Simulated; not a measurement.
## NbSi2: single-point calculation

NbSi2 (6 atoms in the cell), computed with DFT, r2SCAN, plane waves, PAW, no spin polarisation.

The structure was made by swapping elements on the sites of another compound; it need not be a known phase. Figures and captions count atoms from 1; the log counts them from 0 in places.

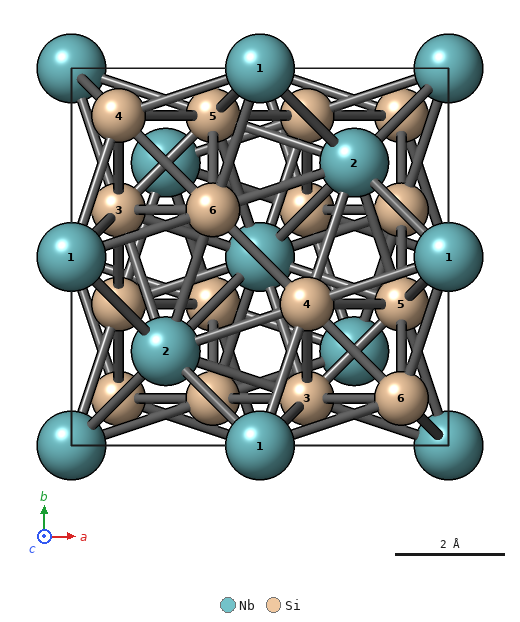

**Figure 1.** The structure (ball-and-stick view of the cell 4 times as large as that of the calculation, set on its symmetry axes, along the c axis; atoms are numbered from 1 in the order of the input). Near neighbours in the crystal (not all of them lie inside the picture): Nb has 4 Nb at 3.01 Å and 12 Si at 2.88 Å; Si has 6 Nb at 2.88 Å and 6 Si at 2.46 Å.

Input
```yaml
crystal:
  lattice:
    - [0.0, 3.47721497, 3.47721497]
    - [3.47721497, 0.0, 3.47721497]
    - [3.47721497, 3.47721497, 0.0]
  atoms:
    - { symbol: Nb, position: [0.5, 0.5, 0.5] }
    - { symbol: Nb, position: [0.75, 0.75, 0.75] }
    - { symbol: Si, position: [0.125, 0.125, 0.125] }
    - { symbol: Si, position: [0.625, 0.125, 0.125] }
    - { symbol: Si, position: [0.125, 0.125, 0.625] }
    - { symbol: Si, position: [0.125, 0.625, 0.125] }
kpoints:
  mp_grid: { grid: [10, 10, 10] }
hamiltonian:
  xc: r2scan
scf:
  occupations: { method: gaussian, width: 0.1 }
output:
  forces: true
  eigenvalues: true
  stress: true
```

Run on 1 thread of Arm Neoverse V2, 24 GiB of memory available, shared host.

Run as:
```bash
dft run input.yaml --threads 1 --pin off --max-ram 2560MiB --backend cpu --events-out ev --progress --plain --runs-dir out
```

What the program printed
```
Engine: dft, aarch64-unknown-linux-gnu
Pseudopotentials: kind: paw
Pseudopotential: Nb, paw, valence charge 13, recommended cutoff 500 eV (meta_gga), Nb.paw
Pseudopotential: Si, paw, valence charge 4, recommended cutoff 500 eV (meta_gga), Si.paw
Functional definition: r2SCAN
  parameter k0 = 0.174
  parameter k1 = 0.065
  parameter a1 = 4.9479
  exchange = r2scan_x(k0 = k0, k1 = k1, a1 = a1)
  correlation = r2scan_c
Crystal: 6 atoms, lattice volume = 84.086 Å³
Basis set: ecut = 500 eV, 2109 PW (Γ), exchange–correlation on 144×144×144 points (64 copies of the dense FFT grid, shifted against one another)
Bands: 27, of which v1, the nominal top of the filled ones, is band 21 counted from 1 (20 counted from 0)
Symmetry: 48 space group operations
Space group: Fd-3m (ITA 227), of the structure as read, at distance tolerance 4.4e-5 Å
k-points: 47 of 1000
Non-local potential: Nb, projectors of the file, l = 0: 3, l = 1: 2, l = 2: 2, l = 3: 1
Non-local potential: Si, projectors of the file, l = 0: 2, l = 1: 2, l = 2: 2
PAW form: soft (Blöchl's): semilocal exchange-correlation on the pseudo side does not see the compensation charge
PAW frozen core: Nb, regenerated for the run's functional (the file was generated under x = pbe(κ = 0.804, μ = 0.2195149727645171), c = pbe(β = 0.06672455060314922))
PAW frozen core: Si, regenerated for the run's functional (the file was generated under x = pbe(κ = 0.804, μ = 0.2195149727645171), c = pbe(β = 0.06672455060314922))
PAW one-centre angular grid: Nb, 590 points (default); XC on 160 Gauss nodes
PAW one-centre angular grid: Si, 302 points (default); XC on 160 Gauss nodes
Initial density: superposition of atomic densities (neutral atoms: chi_scale 0, normalization atom), corrected by the library's trained network
Initial wavefunctions: pseudopotential atomic-orbital guess
Functional: x = r2scan, c = r2scan; τ floored in thin density (d = 2e-4 eV/Å³)
SCF iter   1: F=—  HF=-11683.320211 eV  |F-HF|=—  |Δ(HF+E_count)|=         —  Δρ=1.08e-2  dr2=8.23e-2  dr2_τ=6.66e-2  ethr=1.77e-3  ⟨swp⟩=5.9  Hψ=6143  notcnv=0
preconditioner: auto → Kerker (q_TF=auto, 2.430 Å⁻¹)  [metal: Δε(μ)=0.046 eV  Ē_g=7.145 eV  σ=0.100 eV  W_gap=0.26  n_scr=14 (ndim 8)  ℏωp=20.6 eV  f_vac=0.000  D(μ)=2.16/eV (n_scr^D=14)]
SCF iter   2: F=—  HF=-11683.364200 eV  |F-HF|=—  |Δ(HF+E_count)|=   4.40e-2  Δρ=6.95e-3  dr2=3.35e-2  dr2_τ=1.08e-3  ethr=1.96e-4  ⟨swp⟩=2.7  Hψ=2636  notcnv=0  defer=40
SCF iter   3: F=—  HF=-11683.359369 eV  |F-HF|=—  |Δ(HF+E_count)|=   4.83e-3  Δρ=1.30e-3  dr2=1.28e-3  dr2_τ=2.66e-4  ethr=7.98e-5  ⟨swp⟩=2.0  Hψ=2118  notcnv=0  defer=40
SCF iter   4: F=—  HF=-11683.359245 eV  |F-HF|=—  |Δ(HF+E_count)|=   1.24e-4  Δρ=2.83e-4  dr2=4.11e-5  dr2_τ=1.56e-6  ethr=3.04e-6  ⟨swp⟩=2.7  Hψ=2159  notcnv=0  defer=40
SCF iter   5: F=—  HF=-11683.359255 eV  |F-HF|=—  |Δ(HF+E_count)|=   1.01e-5  Δρ=4.47e-5  dr2=1.81e-6  dr2_τ=1.48e-7  ethr=9.78e-8  ⟨swp⟩=2.0  Hψ=1832  notcnv=0  defer=40
SCF iter   6: F=—  HF=-11683.359255 eV  |F-HF|=—  |Δ(HF+E_count)|=   4.01e-7  Δρ=1.21e-5  dr2=1.04e-7  dr2_τ=5.30e-9  ethr=4.30e-9  ⟨swp⟩=3.0  Hψ=2315  notcnv=0  defer=40
SCF iter   7: F=-11683.359255 eV  HF=-11683.359255 eV  |F-HF|=2.36e-10  |Δ(HF+E_count)|=   1.98e-8  Δρ=1.71e-6  dr2=1.86e-9  dr2_τ=2.42e-10  ethr=2.38e-10  ⟨swp⟩=8.5  Hψ=5055  notcnv=0
SCF 1 converged in 7 iterations: F = -11683.359255 eV  dr2 = 1.86e-9
  greatest PAW one-centre occupation: 1.000 electrons in one spin orbital (limit 2), on the Nb atom at site 1 (counted from 0), in its partial waves of l = 0
```

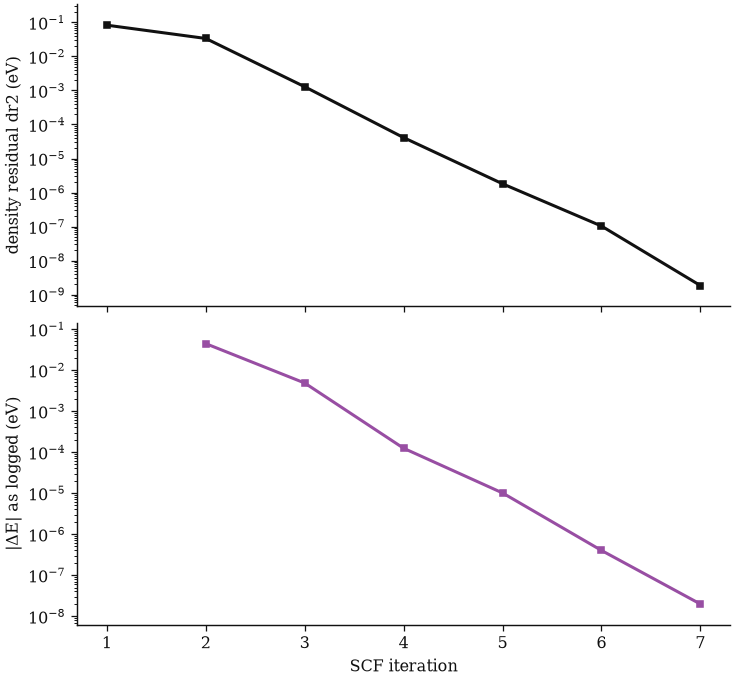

**Figure 2.** Convergence of the self-consistent field: density residual dr2 and size of the energy change against the SCF iteration. The residual falls at every step.

```
SCF converged after 7 iterations
Free energy (F): -11683.359255 eV
Harris-Foulkes:  -11683.359255 eV  (|F-HF|=2.36e-10)
Internal energy: -11683.348224 eV  (E = F + TS)
E sigma→0 (E₀):  -11683.353740 eV
Entropy (-TS):   -0.011031 eV (-1.839 meV/atom)
Fermi energy:    15.995883 eV
--- Per-component energies (eV) ---
  E_band       = -92.951542
  E_kinetic    = 966.844511
  E_local      = -1775.821556  (includes V_loc(G=0)·N_el)
  E_nonlocal   = 332.049158
  E_hartree    = 627.953924
  E_xc         = -552.961507
  E_vxc        = -684.546748  (∫ρ·V_xc dr)
  E_paw        = -8257.899114  (= ΣΔE_a)
  E_vpaw       = -225.729811  (= ΣTr[D̂ρ^β])
  E_aug_tail   = 0.000019  (compensation charges beyond the density's cutoff)
  E_vtau       = 38.345380  (kinetic-family band-sum trace: ∫τ·v_τ [+ j·A + Jᵃ·Aᵃ] dr)
  E_ewald      = -3022.823067
  E_core_change = -0.690593  (= ΣΔE_core)
  E_smearing   = -0.011031  (= −TS)
  E_closure    = -0.000000  (closes the sum)
  Σ components = -11683.359255   (vs F -11683.359255, Δ=0.00e0)
--- Forces (eV/Å), atoms counted from 1 ---
  atom   1  Nb    -0.00000000     0.00000000     0.00000000
  atom   2  Nb     0.00000000    -0.00000000     0.00000000
  atom   3  Si    -0.00000000     0.00000000     0.00000000
  atom   4  Si     0.00000000    -0.00000000    -0.00000000
  atom   5  Si    -0.00000000    -0.00000000     0.00000000
  atom   6  Si    -0.00000000    -0.00000000     0.00000000
  max |Σ_I F_I| component: 4.63e-18 eV/Å
--- Stress (GPa, compression-positive) ---
       -4.099299       0.000000       0.000000
        0.000000      -4.099299      -0.000000
        0.000000       0.000000      -4.099299
  P = ⅓ Tr σ = -4.0993 GPa (-40.993 kbar)
--- Band table (eV; the first three rows and the last of 47) ---
  k-point 0: bands = ["-41.1727", "-41.0414", "-16.6815", "-16.6815", "-16.6815", "-16.3631", "-16.3631", "-16.3631", "0.6161", "7.2932", "9.2411", "9.2411", "9.2411", "9.6961", "9.6961", "9.6961", "10.2946", "10.2946", "14.5818", "16.3741", "16.3741", "16.3741", "17.6151", "17.6151", "18.7285", "18.7285", "18.7285"]
  k-point 1: bands = ["-41.1703", "-41.0438", "-16.6861", "-16.6861", "-16.6827", "-16.3638", "-16.3587", "-16.3587", "0.7080", "6.8632", "8.8970", "8.8970", "8.9766", "9.8572", "9.8572", "10.3252", "10.6468", "10.6468", "14.8892", "16.2425", "16.3502", "16.3502", "17.5203", "17.5203", "18.2077", "18.3471", "18.3471"]
  k-point 2: bands = ["-41.1635", "-41.0506", "-16.6973", "-16.6973", "-16.6860", "-16.3650", "-16.3476", "-16.3476", "0.9746", "5.9971", "8.4463", "8.4463", "8.6572", "10.0629", "10.0629", "11.3617", "11.3617", "11.4593", "15.2082", "15.9937", "16.3093", "16.3093", "17.0523", "17.0523", "17.9316", "17.9316", "18.0531"]
  k-point 46: bands = ["-41.1071", "-41.1071", "-16.7705", "-16.7705", "-16.5281", "-16.5281", "-16.2809", "-16.2809", "3.0969", "3.0969", "6.9889", "6.9889", "10.4175", "10.4175", "11.4676", "11.4676", "13.3989", "13.3989", "14.4337", "14.4337", "15.7708", "15.7708", "17.1951", "17.1951", "17.9092", "17.9092", "18.8533"]
```

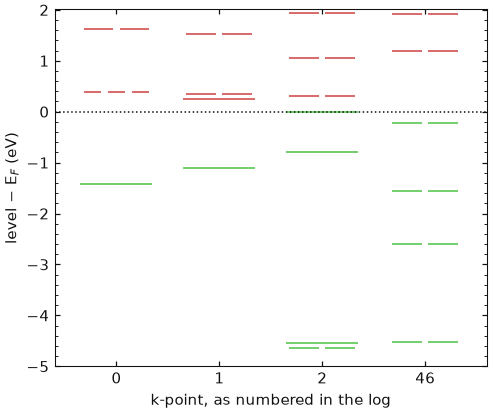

**Figure 3.** Kohn–Sham levels near the Fermi level (dotted) at the few k-points that the log prints; levels within 0.02 eV of each other stand side by side. The system is metallic on the full mesh.

Results in brief

| quantity | value |
| --- | --- |
| outcome | converged |
| space group (tolerance 0.01 Å) | Fd-3m (227) |
| electrons treated | 42 |
| free energy | −11683.3593 eV |
| Fermi energy | 15.996 eV |
| gap on the k-point mesh | none (metallic) |
| pressure | −4.10 GPa |
| largest force (length of the vector) | under 0.001 eV/Å |
| wall time | 12 s |
| peak memory | 0.6 GiB |

Notes

Settings chosen away from the usual ones: hamiltonian.xc set to r2scan (from pbe); basis.ecutwfc removed.
